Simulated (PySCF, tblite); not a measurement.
# C₅H₇NO₂: Lewis adducts, NMR shifts

Wanted: Lewis adducts, NMR shifts for C₅H₇NO₂ (`CCOC(=O)CC#N`).

Programs: tblite 0.8.0 and PySCF 2.14.0, with routines of our own; each step states its level. All values are computed. Atoms count from 0.

## (1) The system as given

15 atoms, charge 0, multiplicity 1; geometry from: start built from the parent or by distance geometry.

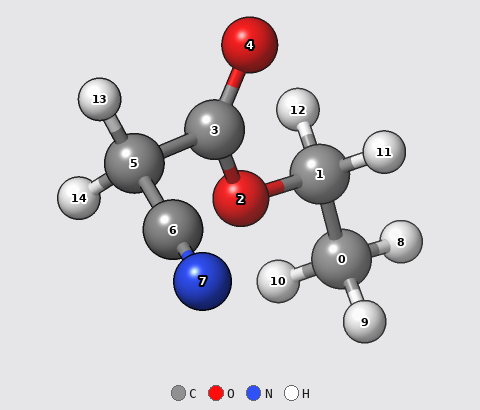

The starting geometry (carbon grey, oxygen red, nitrogen blue, hydrogen white).

## (2) Optimising the geometry with GFN2-xTB

The job: settings as JSON, then the geometry in Å.

```
{"job": {"kind": "relax", "xc": "GFN2-xTB", "basis": "xTB"}, "charge": 0, "multiplicity": 1}
C     -2.418900    -0.097900    -0.419900
C     -1.351300    -0.205900     0.604200
O     -0.057800    -0.181200    -0.043100
C      1.002400    -0.242200     0.759100
O      0.948000    -0.390200     2.007200
C      2.271000    -0.186400    -0.010800
C      2.527800     1.190400    -0.452000
N      2.751100     2.276000    -0.797100
H     -3.414500    -0.125200     0.051500
H     -2.342100     0.842100    -0.967500
H     -2.373500    -0.909900    -1.150600
H     -1.417400     0.611300     1.336200
H     -1.453800    -1.163100     1.178400
H      3.105500    -0.540400     0.628400
H      2.214800    -0.861200    -0.846900
```

Started as:

```sh
$ OMP_NUM_THREADS=1 python redox_run.py task.json out
```

One launch serves the whole session: the jobs run in the order shown.

Standard output:

```text
step      E/eV     max force
  0    -688.17181    3.942
  1    -688.14824    6.739
  2    -688.33881    3.291
  3    -688.31977    2.982
  4    -688.39832    0.319
  5    -688.40226    0.219
  6    -688.40852    0.260
  7    -688.41044    0.141
  8    -688.41124    0.071
  9    -688.41161    0.066
 10    -688.41193    0.064
 11    -688.41220    0.044
 12    -688.41242    0.033
 13    -688.41258    0.040
 14    -688.41276    0.046
 15    -688.41298    0.046
 16    -688.41319    0.037
 17    -688.41338    0.037
 18    -688.41358    0.038
 19    -688.41383    0.052
 20    -688.41410    0.051
 21    -688.41430    0.035
 22    -688.41444    0.032
 23    -688.41457    0.045
 24    -688.41474    0.046
 25    -688.41493    0.042
 26    -688.41509    0.035
 27    -688.41522    0.033
 28    -688.41535    0.033
 29    -688.41545    0.028
 30    -688.41551    0.017
 31    -688.41554    0.015
 32    -688.41557    0.015
 33    -688.41559    0.017
 34    -688.41562    0.013
 35    -688.41564    0.011
 36    -688.41566    0.013
 37    -688.41568    0.016
 38    -688.41569    0.014
 39    -688.41571    0.011
 40    -688.41572    0.009
```

Hardware: 1 thread of Arm Neoverse V2, shared host.

The steps of the relaxation: (not every step is listed) (the energy doesn't fall at every step)

```
step  energy from step 0 (eV)  largest force (eV/Å)
   0                   0.0000                3.9417
   1                   0.0236                6.7390
   2                  -0.1670                3.2912
   3                  -0.1480                2.9819
   4                  -0.2265                0.3190
   5                  -0.2304                0.2195
   6                  -0.2367                0.2601
   7                  -0.2386                0.1407
   8                  -0.2394                0.0714
  10                  -0.2401                0.0643
  12                  -0.2406                0.0334
  14                  -0.2409                0.0461
  16                  -0.2414                0.0370
  18                  -0.2418                0.0381
  20                  -0.2423                0.0513
  22                  -0.2426                0.0324
  24                  -0.2429                0.0456
  26                  -0.2433                0.0353
  28                  -0.2435                0.0325
  30                  -0.2437                0.0167
  32                  -0.2438                0.0149
  34                  -0.2438                0.0130
  35                  -0.2438                0.0112
  36                  -0.2438                0.0130
  37                  -0.2439                0.0158
  38                  -0.2439                0.0139
  39                  -0.2439                0.0114
  40                  -0.2439                0.0089
```

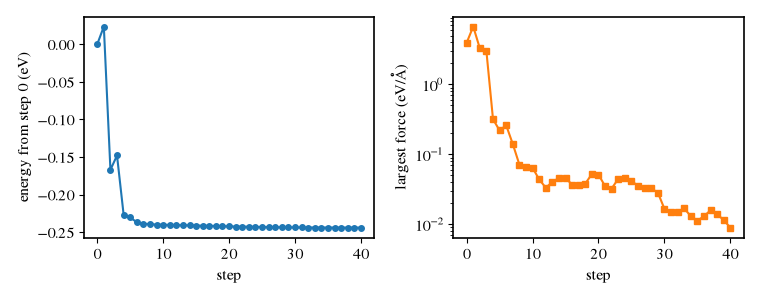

Energy and force, step by step.

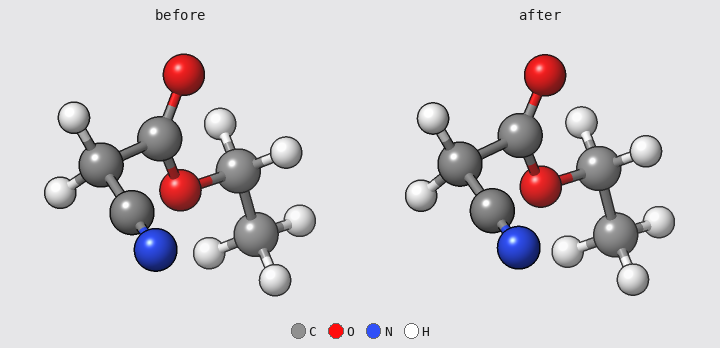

The geometry before (left) and after (right).

Distances of close pairs at the start and the end, largest changes first:

```csv
bond,before (Å),after (Å),change (Å)
C3–O4,1.258,1.199,-0.059
C3–C5,1.485,1.529,+0.044
C0–C1,1.483,1.516,+0.033
C5–C6,1.468,1.441,-0.028
C1–H12,1.121,1.095,-0.025
C6–N7,1.161,1.142,-0.019
C5–H13,1.109,1.092,-0.018
C0–H8,1.102,1.086,-0.016
```

The end geometry stands in the next job.

## (3) Infrared spectrum with GFN2-xTB

The job: settings as JSON, then the geometry in Å.

```
{"job": {"kind": "ir", "xc": "GFN2-xTB", "basis": "xTB"}, "charge": 0, "multiplicity": 1}
C     -2.409271    -0.087415    -0.443685
C     -1.351004    -0.213582     0.634353
O     -0.064553    -0.209014     0.003179
C      0.993342    -0.264561     0.800106
O      0.956330    -0.344145     1.995714
C      2.282072    -0.203673    -0.020453
C      2.494579     1.158854    -0.437584
N      2.649096     2.242410    -0.763514
H     -3.395083    -0.106477     0.011073
H     -2.283959     0.846785    -0.983919
H     -2.326835    -0.910710    -1.147999
H     -1.397018     0.619976     1.343029
H     -1.460285    -1.146885     1.197458
H      3.121364    -0.531886     0.595636
H      2.182399    -0.833697    -0.906391
```

Standard output:

```text
mode    cm-1     km/mol
  1     -11.4      1.73
  2      32.0      5.09
  3      92.2      2.52
  4     162.9      7.23
  5     173.9      7.29
  6     232.1      3.33
  7     342.4      6.96
  8     376.1      3.83
  9     388.9      1.79
 10     452.1      4.97
 11     608.5     14.47
 12     721.1     18.72
 13     822.0      2.44
 14     873.5      3.40
 15     927.6     17.91
 16     957.3      1.63
 17    1001.8     13.66
 18    1072.3     17.46
 19    1087.6     58.26
 20    1125.8     37.56
 21    1140.7     11.98
 22    1197.9    440.74
 23    1229.6     39.77
 24    1238.4      1.80
 25    1326.4      3.57
 26    1380.8     16.83
 27    1402.8      9.04
 28    1469.2      0.67
 29    1472.8      5.51
 30    1488.7      5.25
 31    1793.1    510.76
 32    2414.6    218.10
 33    2931.9     22.01
 34    2952.4     19.76
 35    2984.6      1.05
 36    2993.3      0.98
 37    3053.3     19.34
 38    3056.2     11.11
 39    3059.7     21.14
ZPE 299.354  H(298)-E 325.732  G(298)-E 208.820 kJ/mol  S 392.12 J/(mol K)
```

Hardware: 1 thread of Arm Neoverse V2, shared host.

Which atoms move in the most intense modes:

| cm⁻¹ | km/mol | atoms |
| --- | --- | --- |
| 1088 | 58.3 | C1 28 %, O2 16 %, H13 15 %, H14 14 % |
| 1126 | 37.6 | C1 32 %, C0 19 %, H9 12 %, H8 11 % |
| 1198 | 440.7 | C3 51 %, O2 22 %, C5 11 %, H14 10 % |
| 1230 | 39.8 | H13 36 %, C5 29 %, H14 16 % |
| 1793 | 510.8 | C3 63 %, O4 36 % |
| 2415 | 218.1 | C6 60 %, N7 39 % |
| 2932 | 22.0 | H12 59 %, H11 32 % |
| 3060 | 21.1 | H8 79 %, H9 10 % |

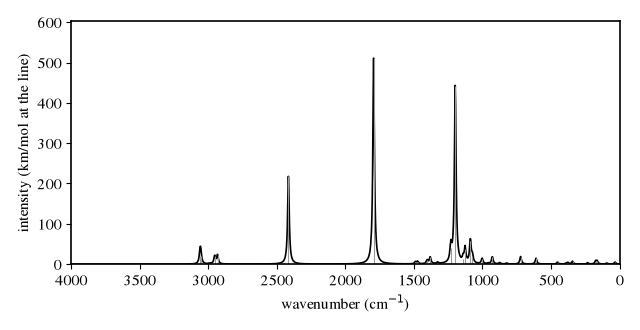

The infrared spectrum from these modes, unscaled. Lines are broadened to a width of 14 cm⁻¹ (Lorentzian).

## (4) Optimising the geometry at PBE0-D3(BJ)/ma-def2-SVP

Settings changed since step 3:

```diff
@@ -1,2 +1,2 @@
-{"job": {"kind": "ir", "xc": "GFN2-xTB", "basis": "xTB"}, "charge": 0, "multiplicity": 1}
+{"job": {"xc": "PBE0", "basis": "ma-def2-SVP", "d3": "d3bj", "grid": 1, "kind": "geom"}, "charge": 0, "multiplicity": 1}
 C     -2.409271    -0.087415    -0.443685
```

Standard output:

```text
step   0  E = -399.20981457  max force = 0.035974
step   1  E = -399.21167693  max force = 0.002944
step   2  E = -399.21174361  max force = 0.001615
step   3  E = -399.21181360  max force = 0.002228
step   4  E = -399.21206250  max force = 0.002319
step   5  E = -399.21244602  max force = 0.001641
step   6  E = -399.21255420  max force = 0.004110
step   7  E = -399.21268373  max force = 0.001507
step   8  E = -399.21274666  max force = 0.000650
step   9  E = -399.21276781  max force = 0.000450
step  10  E = -399.21277080  max force = 0.000201
optimisation converged
```

It took 2 min on 1 thread of Arm Neoverse V2, shared host; peak memory 0.7 GiB.

Along the way:

```
step  energy from step 0 (eV)  largest force component (eV/Å)
   0                   0.0000                          1.8499
   1                  -0.0507                          0.1514
   2                  -0.0525                          0.0830
   3                  -0.0544                          0.1146
   4                  -0.0612                          0.1192
   5                  -0.0716                          0.0844
   6                  -0.0745                          0.2113
   7                  -0.0781                          0.0775
   8                  -0.0798                          0.0334
   9                  -0.0804                          0.0231
  10                  -0.0804                          0.0103
```

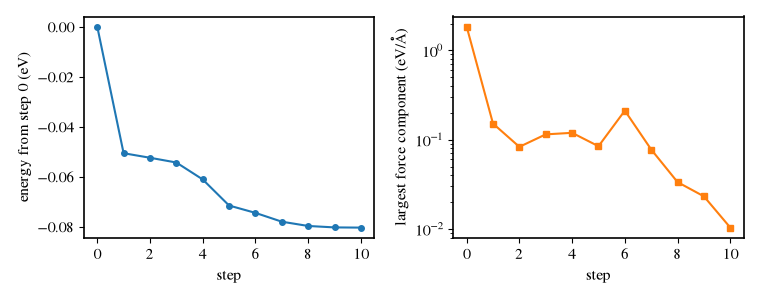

Energy and force, step by step.

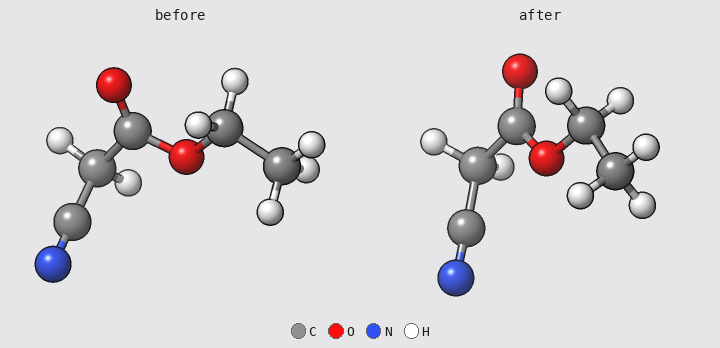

Before and after, at one scale.

Distances of close pairs at the start and the end, largest changes first:

```csv
bond,before (Å),after (Å),change (Å)
C6–N7,1.142,1.156,+0.014
C0–H8,1.086,1.100,+0.014
C5–C6,1.441,1.454,+0.014
C0–H9,1.086,1.099,+0.013
C0–H10,1.087,1.100,+0.013
C5–H14,1.092,1.103,+0.011
C0–C1,1.516,1.506,-0.010
C5–H13,1.092,1.100,+0.009
```

The end geometry stands in the next job.

```
                         at the end point                value
  point group (found at 0.08 Å tolerance)                   C1
rotational constants (GHz, main isotopes)  2.871, 1.428, 0.975
                        dipole moment (D)                 2.51
```

## (5) Single point (C5H7NO2): wB97X-D3(BJ)/ma-def2-SVP

Geometry: PBE0-D3(BJ)/ma-def2-SVP.

The job: settings as JSON, then the geometry in Å.

```
{"job": {"kind": "sp", "xc": "wB97X", "basis": "ma-def2-SVP", "d3": "d3bj", "grid": 2}, "charge": 0, "multiplicity": 1}
C     -2.267556     0.865869     0.145407
C     -1.324953    -0.137200     0.755377
O     -0.049756     0.005045     0.114848
C      0.919930    -0.800091     0.513646
O      0.819560    -1.637860     1.369835
C      2.210682    -0.590669    -0.262355
C      2.305475     0.634574    -1.040141
N      2.417111     1.605230    -1.658401
H     -3.256578     0.779604     0.618772
H     -1.902327     1.892339     0.292805
H     -2.385578     0.693322    -0.934077
H     -1.191201     0.020658     1.837110
H     -1.671153    -1.173573     0.616250
H      3.042453    -0.644549     0.455806
H      2.326714    -1.457654    -0.934153
```

Standard output:

```text
coarse grid: 13008 points
cycle   1  E = -399.4951205713  dE =  1.439e+00  |g| = 1.029e+00  |ddm| = 4.740e+00
cycle   2  E = -399.3254801220  dE =  1.696e-01  |g| = 1.466e+00  |ddm| = 3.355e+00
cycle   3  E = -399.7273832863  dE = -4.019e-01  |g| = 1.390e-01  |ddm| = 1.996e+00
cycle   4  E = -399.7302709880  dE = -2.888e-03  |g| = 7.667e-02  |ddm| = 2.335e-01
cycle   5  E = -399.7314206207  dE = -1.150e-03  |g| = 1.159e-02  |ddm| = 9.508e-02
cycle   6  E = -399.7314587178  dE = -3.810e-05  |g| = 3.893e-03  |ddm| = 3.001e-02
cycle   7  E = -399.7314637970  dE = -5.079e-06  |g| = 1.499e-03  |ddm| = 1.127e-02
final grid: 127056 points
cycle   8  E = -399.7956180203  dE = -2.295e-05  |g| = 7.354e-03  |ddm| = 5.422e-02
cycle   9  E = -399.7956162373  dE =  1.783e-06  |g| = 8.275e-03  |ddm| = 1.662e-02
cycle  10  E = -399.7956280255  dE = -1.179e-05  |g| = 5.685e-04  |ddm| = 9.769e-03
cycle  11  E = -399.7956280767  dE = -5.115e-08  |g| = 2.915e-04  |ddm| = 8.552e-04
cycle  12  E = -399.7956280927  dE = -1.606e-08  |g| = 7.618e-05  |ddm| = 5.567e-04
cycle  13  E = -399.7956280941  dE = -1.345e-09  |g| = 1.209e-05  |ddm| = 1.110e-04
converged SCF energy = -399.7956280941
```

It took 9 s on 1 thread of Arm Neoverse V2, shared host; peak memory 0.91 GiB.

## (6) Geometry optimisation with GFN2-xTB

This step treats C₅H₈NO₂−, `CCO[C@@H]([O-])CC#N`.

The job: settings as JSON, then the geometry in Å.

```
{"job": {"kind": "relax", "xc": "GFN2-xTB", "basis": "xTB"}, "charge": -1, "multiplicity": 1}
C     -2.251300     0.859800     0.140100
C     -1.335700    -0.128500     0.732400
O     -0.032300    -0.002600     0.118000
C      0.917400    -0.785500     0.493000
O      0.816300    -1.641700     1.381200
C      2.199700    -0.592400    -0.271100
C      2.305900     0.640400    -1.051100
N      2.428600     1.614200    -1.653400
H     -3.247600     0.772800     0.617500
H     -1.911700     1.889700     0.298100
H     -2.392500     0.689400    -0.940900
H     -1.199700     0.013900     1.837000
H     -1.682300    -1.171200     0.632800
H      3.049900    -0.646500     0.446900
H      2.319200    -1.440700    -0.933600
H      1.269800    -0.153000     1.354600
```

Standard output:

```text
step      E/eV     max force
  0    -703.61047   11.510
  1    -706.19004    4.664
  2    -706.47158   11.990
  3    -707.11655    1.942
  4    -707.25179    1.239
  5    -707.36662    0.639
  6    -707.39186    0.441
  7    -707.41548    0.384
  8    -707.43385    0.350
  9    -707.45236    0.443
 10    -707.46345    0.287
 11    -707.47206    0.236
 12    -707.47881    0.251
 13    -707.48308    0.184
 14    -707.48535    0.102
 15    -707.48690    0.084
 16    -707.48842    0.087
 17    -707.48998    0.095
 18    -707.49131    0.092
 19    -707.49229    0.072
 20    -707.49304    0.058
 21    -707.49370    0.051
 22    -707.49428    0.065
 23    -707.49484    0.068
 24    -707.49546    0.065
 25    -707.49631    0.080
 26    -707.49762    0.109
 27    -707.49947    0.119
 28    -707.50153    0.108
 29    -707.50335    0.108
 30    -707.50512    0.112
 31    -707.50693    0.120
 32    -707.50854    0.107
 33    -707.50990    0.082
 34    -707.51107    0.084
 35    -707.51213    0.070
 36    -707.51299    0.062
 37    -707.51353    0.068
 38    -707.51392    0.077
 39    -707.51439    0.069
 40    -707.51503    0.075
 41    -707.51567    0.075
 42    -707.51621    0.065
 43    -707.51662    0.051
 44    -707.51712    0.056
 45    -707.51777    0.073
 46    -707.51870    0.081
 47    -707.51952    0.069
 48    -707.52017    0.061
 49    -707.52069    0.064
 50    -707.52128    0.056
 51    -707.52185    0.063
 52    -707.52236    0.070
 53    -707.52285    0.073
 54    -707.52342    0.070
 55    -707.52394    0.051
 56    -707.52431    0.044
 57    -707.52456    0.045
 58    -707.52492    0.053
 59    -707.52544    0.063
 60    -707.52605    0.076
 61    -707.52659    0.071
 62    -707.52709    0.067
 63    -707.52764    0.060
 64    -707.52834    0.075
 65    -707.52913    0.079
 66    -707.52983    0.094
 67    -707.53069    0.085
 68    -707.53169    0.085
 69    -707.53297    0.077
 70    -707.53363    0.076
 71    -707.53423    0.096
 72    -707.53471    0.057
 73    -707.53531    0.078
 74    -707.53590    0.122
 75    -707.53609    0.127
 76    -707.53684    0.055
 77    -707.53729    0.119
 78    -707.53821    0.095
 79    -707.53889    0.061
 80    -707.53953    0.062
 81    -707.54018    0.091
 82    -707.54085    0.057
 83    -707.54132    0.073
 84    -707.54186    0.067
 85    -707.54241    0.054
 86    -707.54336    0.072
 87    -707.54459    0.112
 88    -707.54668    0.136
 89    -707.54905    0.109
 90    -707.55098    0.127
 91    -707.55138    0.311
 92    -707.55360    0.138
 93    -707.55441    0.065
 94    -707.55524    0.077
 95    -707.55583    0.062
 96    -707.55624    0.049
 97    -707.55658    0.042
 98    -707.55675    0.042
 99    -707.55699    0.037
100    -707.55726    0.077
101    -707.55744    0.059
102    -707.55763    0.047
103    -707.55780    0.028
104    -707.55796    0.027
105    -707.55815    0.031
106    -707.55836    0.041
107    -707.55861    0.042
108    -707.55891    0.042
109    -707.55925    0.041
110    -707.55957    0.055
111    -707.55991    0.078
112    -707.56032    0.100
113    -707.56074    0.069
114    -707.56099    0.063
115    -707.56123    0.027
116    -707.56132    0.019
117    -707.56139    0.022
118    -707.56144    0.022
119    -707.56148    0.013
120    -707.56150    0.009
```

Hardware: 1 thread of Arm Neoverse V2, shared host.

Relaxation path: (not every step is listed)

```
step  energy from step 0 (eV)  largest force (eV/Å)
   0                   0.0000               11.5099
   1                  -2.5796                4.6641
   2                  -2.8611               11.9897
   3                  -3.5061                1.9425
   4                  -3.6413                1.2387
   5                  -3.7562                0.6389
   6                  -3.7814                0.4411
   7                  -3.8050                0.3842
   8                  -3.8234                0.3504
  18                  -3.8808                0.0915
  28                  -3.8911                0.1082
  38                  -3.9035                0.0769
  48                  -3.9097                0.0613
  58                  -3.9144                0.0534
  68                  -3.9212                0.0855
  78                  -3.9277                0.0947
  88                  -3.9362                0.1360
  98                  -3.9463                0.0419
 108                  -3.9484                0.0418
 115                  -3.9508                0.0270
 116                  -3.9509                0.0190
 117                  -3.9509                0.0220
 118                  -3.9510                0.0217
 119                  -3.9510                0.0127
 120                  -3.9510                0.0094
```

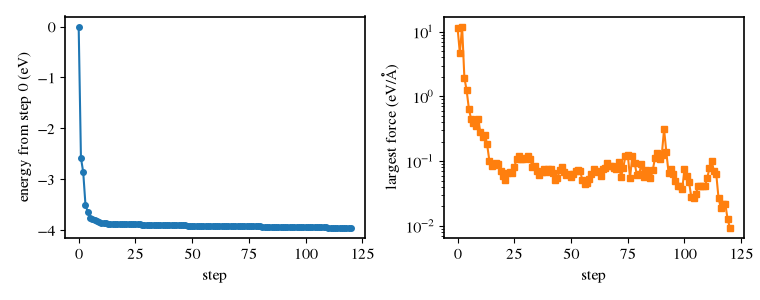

Energy and largest force along the relaxation.

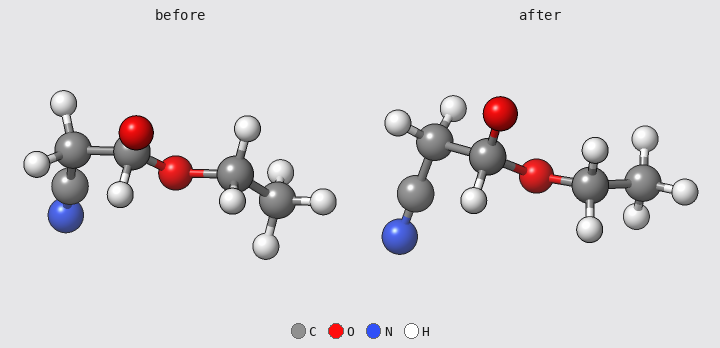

The geometry before (left) and after (right).

Distances of close pairs at the start and the end, largest changes first:

| bond | before (Å) | after (Å) | change (Å) |
| --- | --- | --- | --- |
| O2–C3 | 1.287 | 1.499 | +0.213 |
| C3–C5 | 1.505 | 1.616 | +0.111 |
| C1–O2 | 1.446 | 1.391 | -0.055 |
| C0–C1 | 1.472 | 1.524 | +0.053 |
| C5–C6 | 1.463 | 1.413 | -0.050 |
| C3–O4 | 1.238 | 1.262 | +0.025 |
| C5–H13 | 1.114 | 1.092 | -0.022 |
| C0–H8 | 1.108 | 1.089 | -0.019 |

The end geometry stands in the next job.

(Continued in part 2 of 4.)
